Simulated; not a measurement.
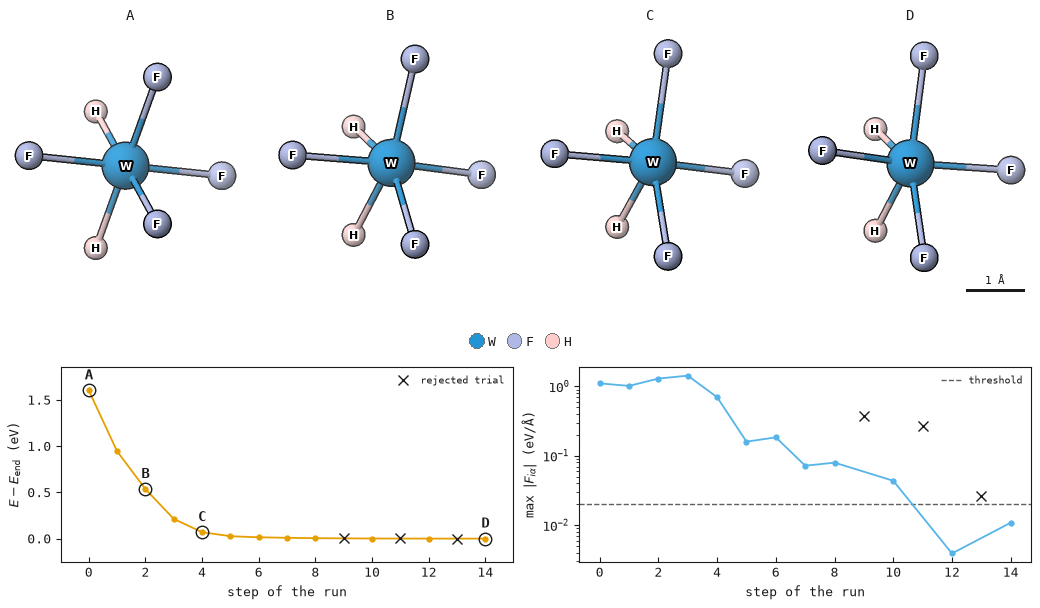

Frames of a relaxation of WH$_{2}$F$_{4}$, marked on the history of the run. Style: ball-and-stick. Shown at a tilt.

The run prepares the start of a later molecular dynamics calculation, from a guessed geometry.

Level of theory: RKS LDA/def2-SVP. Settings: no spin polarisation; force threshold 0.02 eV/Å; at most 40 steps.

**What happens along the run?**

The energy falls by 1.602 eV in 11 accepted moves (14 points after the start). The largest force component goes from 1.1 to 0.011 eV/Å. The line search rejected the trial steps at points 9, 11, 13 of the run, counted from 0. The largest moves after the best rigid fit, 0.73 Å, are those of F atoms. By element the largest moves are F 0.73 Å, H 0.31 Å, W 0.20 Å. Some distances before and after: F–W 1.850 → 1.885 Å, F–W 1.850 → 1.825 Å, H–W 1.720 → 1.696 Å. Bond angles that change, for instance: F–W–F 90.0° → 145.0°, F–W–H 180.0° → 139.7°, H–W–H 90.0° → 64.5°. The run took 24 s on 2 threads of Intel(R) Xeon(R) Platinum 8259CL CPU @ 2.50GHz (Skylake/Cascade Lake), on a shared host, peak memory 0.15 GiB. From step 0 to 2: F atoms move most (0.36 Å), energy −1.067 eV. From step 2 to 4: F atoms move most (0.32 Å), energy −0.467 eV. From step 4 to 14: F atoms move most (0.28 Å), energy −0.069 eV.
